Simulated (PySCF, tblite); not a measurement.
# C38H18N2: electronic excitations, NMR shifts

Aim: compute the electronic excitations, NMR shifts of C38H18N2 (`c1cc2c3ccc4c2ccc2c5ccc6c(ccc7c6cnc6c8ccc9c1c3ccc9c8ccc76)c5cnc42`).

Programs: tblite 0.8.0 and PySCF 2.14.0, with routines of our own; each step states its level. All values are computed. Atoms count from 0.

### 1 The starting structure

58 atoms, charge 0, multiplicity 1; geometry from: force field, distance geometry or constructed start.

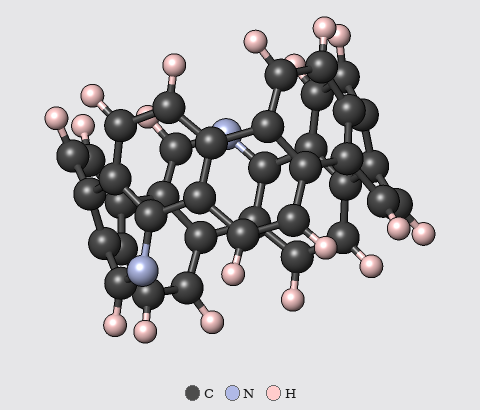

The starting geometry (carbon dark grey, nitrogen light blue, hydrogen pink).

### 2 Geometry optimisation with GFN2-xTB

What the job is given:

```
{"job": {"kind": "relax", "xc": "GFN2-xTB", "basis": "xTB"}, "charge": 0, "multiplicity": 1}
C      2.546400    -2.561200    -2.444600
C      3.405600    -1.534200    -2.427500
C      3.522000    -0.724100    -1.191400
C      3.339800    -1.403300     0.031800
C      3.535600    -0.679500     1.219000
C      3.401300     0.711200     1.177900
C      3.100000     1.370200    -0.028800
C      3.369700     0.695000    -1.232600
C      3.204500     1.407500    -2.427800
C      2.380400     2.532100    -2.437100
C      1.713600     2.899800    -1.259900
C      0.337700     3.294900    -1.243500
C     -0.438300     3.377900    -2.407100
C     -1.759700     2.955100    -2.394000
C     -2.332200     2.498900    -1.193200
C     -1.729900     2.879300     0.026000
C     -2.407500     2.552800     1.216300
C     -3.347100     1.510000     1.239700
C     -3.590700     0.799600     0.070200
C     -3.284700     1.450300    -1.141000
C     -3.599900     0.677800    -2.361600
N     -3.577700    -0.622200    -2.406600
C     -3.211800    -1.279500    -1.196700
C     -2.288100    -2.349200    -1.225100
C     -1.659700    -2.776000    -2.485300
C     -0.393100    -3.200100    -2.494600
C      0.398800    -3.207900    -1.246900
C      1.771500    -2.880600    -1.223800
C      2.402400    -2.596500     0.012700
C      1.786000    -3.071000     1.183600
C      0.434800    -3.428800     1.158600
C     -0.318300    -3.308700    -0.023200
C     -1.752000    -2.851200    -0.014600
C     -2.423100    -2.527400     1.178500
C     -3.326300    -1.453400     1.200300
C     -3.555900    -0.701700     0.038400
C     -0.349400     3.274600    -0.020600
C      0.460500     3.329200     1.114600
N      1.765600     2.979900     1.122800
C      2.271300     2.518600    -0.028900
H      2.406200    -3.174700    -3.321700
H      4.016000    -1.281000    -3.278700
H      3.530400    -1.156400     2.186600
H      3.307500     1.241100     2.126000
H      3.504400     0.995400    -3.381600
H      2.089300     2.928600    -3.411200
H      0.022900     3.531900    -3.387500
H     -2.253700     2.806700    -3.347400
H     -2.065900     2.930300     2.177000
H     -3.653300     1.135500     2.213500
H     -3.841700     1.219500    -3.281100
H     -2.243600    -2.711400    -3.394400
H      0.088000    -3.499300    -3.422600
H      2.261500    -2.972900     2.146800
H     -0.052400    -3.598500     2.118800
H     -2.122900    -2.947200     2.128600
H     -3.650500    -1.106400     2.174600
H      0.058500     3.485900     2.112300
```

The run is started by

```bash
OMP_NUM_THREADS=2 python large_run.py task.json out
```

The driver reads the jobs from task.json and runs them one after another.

The program printed:

```text
step      E/eV     max force
  0   -2620.50702    2.761
  1   -2621.06353    1.127
  2   -2621.20617    0.564
  3   -2621.33681    0.552
  4   -2621.44304    0.467
  5   -2621.48452    0.350
  6   -2621.51240    0.202
  7   -2621.53305    0.248
  8   -2621.54755    0.249
  9   -2621.55684    0.155
 10   -2621.56382    0.109
 11   -2621.56945    0.110
 12   -2621.57396    0.108
 13   -2621.57792    0.085
 14   -2621.58200    0.100
 15   -2621.58667    0.125
 16   -2621.59202    0.113
 17   -2621.59761    0.115
 18   -2621.60244    0.099
 19   -2621.60596    0.092
 20   -2621.60853    0.089
 21   -2621.61075    0.077
 22   -2621.61284    0.070
 23   -2621.61463    0.062
 24   -2621.61599    0.054
 25   -2621.61709    0.063
 26   -2621.61822    0.051
 27   -2621.61952    0.050
 28   -2621.62090    0.059
 29   -2621.62220    0.066
 30   -2621.62334    0.056
 31   -2621.62433    0.060
 32   -2621.62525    0.065
 33   -2621.62608    0.050
 34   -2621.62680    0.045
 35   -2621.62747    0.043
 36   -2621.62816    0.046
 37   -2621.62894    0.055
 38   -2621.62980    0.044
 39   -2621.63069    0.047
 40   -2621.63156    0.043
 41   -2621.63248    0.049
 42   -2621.63347    0.058
 43   -2621.63457    0.054
 44   -2621.63576    0.050
 45   -2621.63711    0.056
 46   -2621.63862    0.063
 47   -2621.64021    0.061
 48   -2621.64168    0.063
 49   -2621.64289    0.047
 50   -2621.64383    0.042
 51   -2621.64459    0.043
 52   -2621.64522    0.035
 53   -2621.64576    0.035
 54   -2621.64620    0.030
 55   -2621.64651    0.029
 56   -2621.64672    0.024
 57   -2621.64686    0.018
```

Along the way:

```
step  energy from step 0 (eV)  largest force (eV/Å)
   0                   0.0000                2.7616
   1                  -0.5565                1.1269
   2                  -0.6991                0.5641
   3                  -0.8298                0.5519
   4                  -0.9360                0.4673
   5                  -0.9775                0.3505
   6                  -1.0054                0.2021
   7                  -1.0260                0.2481
   8                  -1.0405                0.2492
  12                  -1.0669                0.1075
  16                  -1.0850                0.1136
  20                  -1.1015                0.0885
  24                  -1.1090                0.0543
  28                  -1.1139                0.0593
  32                  -1.1182                0.0648
  36                  -1.1211                0.0467
  40                  -1.1245                0.0432
  44                  -1.1287                0.0504
  48                  -1.1347                0.0630
  53                  -1.1387                0.0352
  54                  -1.1392                0.0303
  55                  -1.1395                0.0283
  56                  -1.1397                0.0239
  57                  -1.1398                0.0181
```

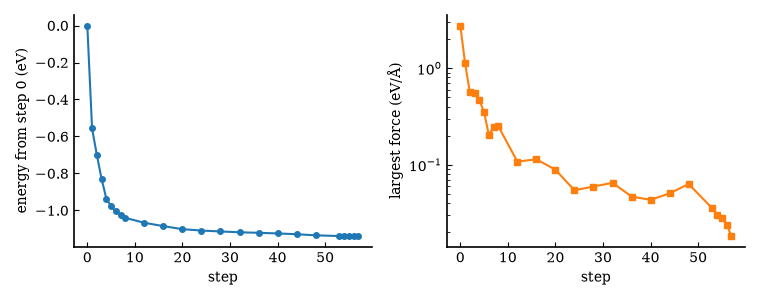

Energy and largest force along the relaxation.

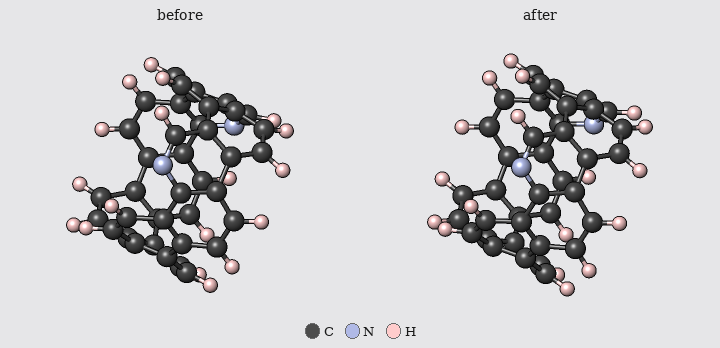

Before and after, at one scale.

Close pairs (by a distance rule), those that changed most:

| bond | before (Å) | after (Å) | change (Å) |
| --- | --- | --- | --- |
| C3–C28 | 1.518 | 1.430 | -0.088 |
| C31–C32 | 1.505 | 1.429 | -0.076 |
| C18–C35 | 1.502 | 1.427 | -0.075 |
| N21–C22 | 1.425 | 1.356 | -0.069 |
| C37–N38 | 1.351 | 1.291 | -0.060 |
| C1–C2 | 1.482 | 1.425 | -0.058 |
| C0–C27 | 1.481 | 1.425 | -0.056 |
| C25–C26 | 1.478 | 1.425 | -0.053 |

The end geometry stands in the next job.

### 3 Vibrational analysis with GFN2-xTB

What the job is given:

```
{"job": {"kind": "ir", "xc": "GFN2-xTB", "basis": "xTB"}, "charge": 0, "multiplicity": 1}
C      2.410113    -2.563264    -2.407753
C      3.213428    -1.470497    -2.394886
C      3.341732    -0.703412    -1.200939
C      3.094940    -1.366349     0.018906
C      3.337339    -0.648438     1.224989
C      3.310448     0.708157     1.215601
C      3.069617     1.393433    -0.004807
C      3.330607     0.724770    -1.216218
C      3.204662     1.478911    -2.419636
C      2.422520     2.588935    -2.453272
C      1.720050     2.981632    -1.279061
C      0.352735     3.390388    -1.275694
C     -0.429706     3.417494    -2.464138
C     -1.713660     2.977991    -2.429992
C     -2.273267     2.504773    -1.209291
C     -1.682710     2.935090    -0.004499
C     -2.311337     2.553597     1.214417
C     -3.123724     1.466649     1.250321
C     -3.336374     0.710628     0.063577
C     -3.132100     1.365475    -1.169974
C     -3.450488     0.601143    -2.333648
N     -3.405847    -0.689285    -2.337082
C     -3.121195    -1.334716    -1.178792
C     -2.275812    -2.481733    -1.222659
C     -1.689471    -2.903231    -2.445644
C     -0.406920    -3.347093    -2.453692
C      0.345051    -3.356576    -1.243794
C      1.713119    -2.942021    -1.224061
C      2.268478    -2.532797     0.004331
C      1.681348    -3.058721     1.190299
C      0.395432    -3.490066     1.172928
C     -0.366232    -3.390194    -0.026486
C     -1.723857    -2.945863    -0.014021
C     -2.408115    -2.604360     1.189667
C     -3.216879    -1.514069     1.231852
C     -3.370765    -0.715851     0.063060
C     -0.332523     3.396864    -0.041823
C      0.496131     3.457018     1.120203
N      1.709080     3.013789     1.119813
C      2.234998     2.548439    -0.040651
H      2.218092    -3.083589    -3.333240
H      3.661733    -1.116789    -3.310208
H      3.412002    -1.181897     2.159371
H      3.337695     1.280816     2.128888
H      3.644468     1.106706    -3.332159
H      2.238369     3.096779    -3.388182
H      0.036450     3.663177    -3.405733
H     -2.272149     2.874905    -3.347756
H     -2.046377     3.061789     2.128279
H     -3.507033     1.104180     2.191011
H     -3.649834     1.075531    -3.285449
H     -2.234147    -2.734167    -3.361165
H      0.083285    -3.563034    -3.390048
H      2.222306    -3.013482     2.122512
H     -0.087362    -3.788971     2.090158
H     -2.199245    -3.152373     2.095367
H     -3.647018    -1.190252     2.167725
H      0.110657     3.788867     2.075124
```

The program printed:

```text
mode    cm-1     km/mol
  1      54.1      0.32
  2      54.6      0.01
  3      68.0      0.79
  4      70.6      0.20
  5     147.4      0.11
  6     150.8      1.04
  7     154.9      0.07
  8     157.4      0.49
  9     186.7      1.73
 10     189.5      0.87
 11     199.8      1.07
 12     213.2      3.90
 13     220.5      2.26
 14     235.0      1.12
 15     290.3      1.05
 16     292.3      0.56
 17     298.1      0.75
 18     303.6      0.36
 19     333.2      3.21
 20     355.5      8.40
 21     357.8      0.71
 22     363.6      0.87
 23     378.1      0.06
 24     390.8      0.02
 25     395.6      1.43
 26     413.2      7.15
 27     417.4      9.97
 28     423.4      5.65
 29     427.9      0.49
 30     431.4      2.93
 31     437.0      0.42
 32     444.1      0.08
 33     453.8      1.93
 34     457.2      0.21
 35     476.3      6.17
 36     489.5     20.21
 37     496.1      3.76
 38     496.4      4.67
 39     514.5      0.40
 40     515.9      0.31
 41     533.9      1.08
 42     535.9      0.01
 43     548.1      0.86
 44     553.2      2.32
 45     563.9      0.18
 46     567.5      3.85
 47     587.6      0.05
 48     594.1      0.25
 49     596.6      1.35
 50     610.3      2.99
 51     613.2      5.46
 52     640.5      3.77
 53     641.0      0.63
 54     671.9      0.08
 55     703.5      3.63
 56     704.0      0.81
 57     728.3      2.63
 58     731.4      0.57
 59     734.6      1.48
 60     735.3      1.40
 61     741.3      4.16
 62     780.9      8.75
 63     787.9      1.41
 64     788.6      5.12
 65     790.9     10.95
 66     792.0      1.59
 67     793.4      1.15
 68     795.3     10.97
 69     796.7     15.10
 70     805.0      0.53
 71     817.6      4.12
 72     818.1     14.05
 73     828.2     10.35
 74     838.0     11.17
 75     846.6      0.41
 76     854.5     25.57
 77     857.1     10.79
 78     885.3      0.07
 79     888.9      0.01
 80     891.0      1.59
 81     892.2      2.12
 82     898.8      7.43
 83     899.9      4.90
 84     905.7      1.74
 85     907.7      3.27
 86     910.8      0.19
 87     911.5      0.15
 88     940.9      7.00
 89     946.4      0.30
 90     990.4      0.09
 91     994.7      4.05
 92    1033.4      0.29
 93    1104.2      0.25
 94    1140.6      5.93
 95    1142.7      2.40
 96    1147.2      0.49
 97    1151.5      0.04
 98    1154.3      0.40
 99    1158.3      4.35
100    1172.0      2.14
101    1184.4      7.45
102    1197.3      2.06
103    1203.4      2.16
104    1208.8     11.44
105    1210.4      1.87
106    1212.8      0.88
107    1222.6      0.85
108    1223.9      5.39
109    1225.2      0.30
110    1227.9      5.28
111    1259.5      2.69
112    1267.5      2.36
113    1269.8      1.09
114    1288.6      0.07
115    1292.0      1.70
116    1319.5      1.74
117    1335.1      3.52
118    1338.5      5.19
119    1341.3      0.33
120    1349.4      8.74
121    1356.7      2.68
122    1359.9      0.77
123    1364.6      5.98
124    1368.5      4.06
125    1369.3      0.56
126    1373.8      7.08
127    1379.4      2.43
128    1384.8      2.95
129    1392.2      3.61
130    1404.3     28.52
131    1411.0     10.27
132    1428.6      1.15
133    1432.6      8.13
134    1460.7      3.18
135    1472.1      5.69
136    1478.5     13.55
137    1492.5      0.02
138    1498.9      0.13
139    1499.3      0.06
140    1511.1     12.56
141    1520.6      0.20
142    1550.9     26.03
143    1552.2      1.32
144    1564.4     26.47
145    1565.5      7.18
146    1574.8      6.12
147    1576.5      0.12
148    1577.2      1.22
149    1583.5     24.87
150    1583.9      0.34
151    3048.1     30.85
152    3049.2     15.24
153    3074.6     11.17
154    3075.8      8.75
155    3081.8      3.08
156    3083.6      1.21
157    3085.0      4.93
158    3089.0      3.52
159    3089.8      9.84
160    3091.0     10.37
161    3092.0      9.30
162    3093.9     16.21
163    3096.8     24.80
164    3097.9    107.51
165    3099.3     37.02
166    3102.4     61.49
167    3104.7     33.41
168    3107.5     44.86
```

The strongest bands and the atoms that carry them (share of the mass-weighted mode):

```csv
cm⁻¹,km/mol,atoms
1404,28.5,
1564,26.5,"C37 17 %, N38 13 %"
3048,30.9,H50 92 %
3098,107.5,"H41 24 %, H46 19 %, H40 16 %, H47 12 %"
3099,37.0,"H54 35 %, H53 32 %"
3102,61.5,"H49 48 %, H48 39 %"
3105,33.4,"H51 70 %, H52 20 %"
3108,44.9,"H43 73 %, H42 17 %"
```

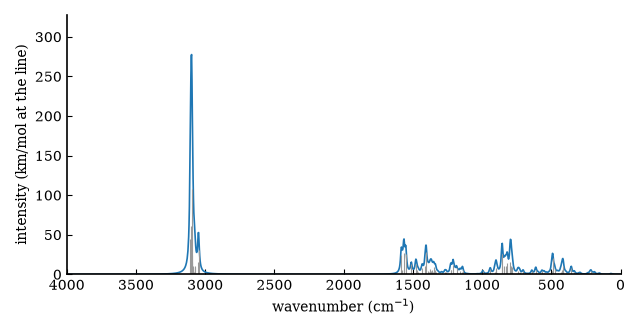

The infrared spectrum from these modes, unscaled. Lines are broadened to a width of 14 cm⁻¹ (Lorentzian).

### 4 Electronic excitations: TDA BHandHLYP/6-31G*

The job, as its differences from that of step 3:

```diff
@@ -1,2 +1,2 @@
-{"job": {"kind": "ir", "xc": "GFN2-xTB", "basis": "xTB"}, "charge": 0, "multiplicity": 1}
+{"job": {"kind": "uv", "basis": "6-31G*", "grid": 1, "kgrid": 0, "vcut": 1.5, "nstates": 8, "ntriplets": 3, "tda": true, "delta": ["ip_vertical", "ea_vertical"], "pop": true, "xc": "BHandHLYP"}, "charge": 0, "multiplicity": 1}
 C      2.410113    -2.563264    -2.407753
```

Method: TDA BHandHLYP/6-31G*, vertical, gas phase, core orbitals frozen in the response, virtual orbitals cut by energy.

The program printed:

```text
start: PBE on a coarse grid of 50337 points
cycle   1  E = -1566.5351636541  dE =  7.850e+00  |g| = 9.706e-01  |ddm| = 9.557e+00
cycle   2  E = -1566.3677775584  dE =  1.674e-01  |g| = 1.270e+00  |ddm| = 3.072e+00
cycle   3  E = -1566.7670354986  dE = -3.993e-01  |g| = 3.915e-01  |ddm| = 2.037e+00
cycle   4  E = -1566.8025646039  dE = -3.553e-02  |g| = 1.650e-01  |ddm| = 6.121e-01
cycle   5  E = -1566.8092892903  dE = -6.725e-03  |g| = 5.848e-02  |ddm| = 2.583e-01
cycle   6  E = -1566.8101825798  dE = -8.933e-04  |g| = 2.115e-02  |ddm| = 9.666e-02
cycle   7  E = -1566.8102802243  dE = -9.764e-05  |g| = 1.096e-02  |ddm| = 3.598e-02
cycle   8  E = -1566.8103149716  dE = -3.475e-05  |g| = 3.197e-03  |ddm| = 1.645e-02
final grid: 221283 points
cycle   9  E = -1567.3393677435  dE = -6.449e-02  |g| = 9.260e-02  |ddm| = 1.611e+00
cycle  10  E = -1567.3411375051  dE = -1.770e-03  |g| = 7.346e-02  |ddm| = 2.701e-01
cycle  11  E = -1567.3422854515  dE = -1.148e-03  |g| = 3.000e-02  |ddm| = 1.176e-01
cycle  12  E = -1567.3424929040  dE = -2.075e-04  |g| = 1.011e-02  |ddm| = 4.427e-02
cycle  13  E = -1567.3425206401  dE = -2.774e-05  |g| = 3.628e-03  |ddm| = 1.816e-02
cycle  14  E = -1567.3425326239  dE = -1.198e-05  |g| = 9.193e-04  |ddm| = 5.348e-03
cycle  15  E = -1567.3425337551  dE = -1.131e-06  |g| = 4.732e-04  |ddm| = 2.079e-03
cycle  16  E = -1567.3425278316  dE =  5.923e-06  |g| = 1.913e-04  |ddm| = 1.016e-03
cycle  17  E = -1567.3425261189  dE =  1.713e-06  |g| = 4.949e-05  |ddm| = 3.319e-04
converged SCF energy = -1567.3425261189
Vertical ionisation energy (delta-SCF) = 6.1814 eV   <S^2> = 0.767

Static polarisability (au): isotropic 380.369, principal 359.540 389.524 392.042

Singlet excitations
state   eV       nm        f      main configurations
  1   2.5385    488.4   0.00005   H->L 0.97
  2   3.4806    356.2   0.00428   H-1->L 0.50, H->L+1 0.24, H->L+3 0.12
  3   3.6558    339.1   0.01831   H->L+2 0.53, H-2->L 0.33
  4   3.6656    338.2   0.02566   H->L+1 0.42, H-3->L 0.16, H->L+3 0.16
  5   4.1318    300.1   0.00077   H->L+4 0.27, H-2->L 0.21, H->L+2 0.20
  6   4.2167    294.0   0.01552   H->L+5 0.38, H->L+4 0.24, H-6->L 0.09
  7   4.3030    288.1   0.05720   H->L+6 0.32, H-5->L 0.23, H-1->L+2 0.17
  8   4.3211    286.9   0.08165   H->L+7 0.31, H-4->L 0.26, H-3->L+1 0.10

Triplet excitations (Tamm-Dancoff, eV): 1.9877 2.9489 2.9664
```

It took 12 min on 2 threads of Arm Neoverse N1, shared host; peak memory 1.7 GiB.

The orbitals next to the gap, with their largest atomic shares:

| orbital | eV | atoms |
| --- | --- | --- |
| HOMO−4 | -7.30 | C18 8 %, C11 8 %, C31 6 % |
| HOMO−3 | -7.10 | C17 10 %, C12 9 %, C16 6 % |
| HOMO−2 | -6.80 | C4 7 %, C25 7 %, C8 7 % |
| HOMO−1 | -6.46 | C30 8 %, C1 8 %, C29 7 % |
| HOMO | -5.56 | C35 5 %, C10 5 %, C2 5 % |
| LUMO | -1.11 | C18 5 %, C11 5 %, C22 4 % |
| LUMO+1 | -0.23 | C17 11 %, C12 11 %, C16 9 % |
| LUMO+2 | -0.06 | C37 10 %, C20 10 %, N38 7 % |
| LUMO+3 | 0.22 | C0 8 %, C29 8 %, C1 8 % |

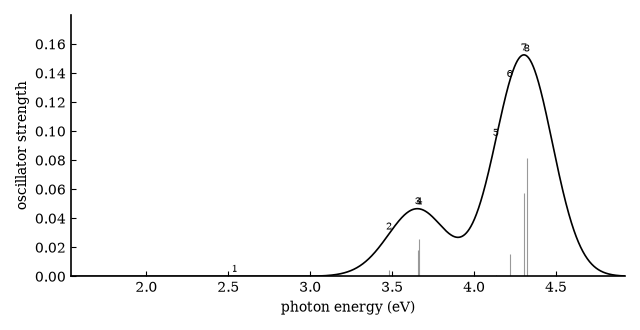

Absorption spectrum from the 8 singlet states computed; above the last one it falls off for lack of states. Lines are broadened to a width of 0.40 eV (Gaussian).

Further results of this job:

```
           property  computed
  dipole moment (D)      1.01
polarisability (Å³)     56.36
 HOMO–LUMO gap (eV)      4.45
      −ε(HOMO) (eV)      5.56
```

(Continued in part 2 of 2.)
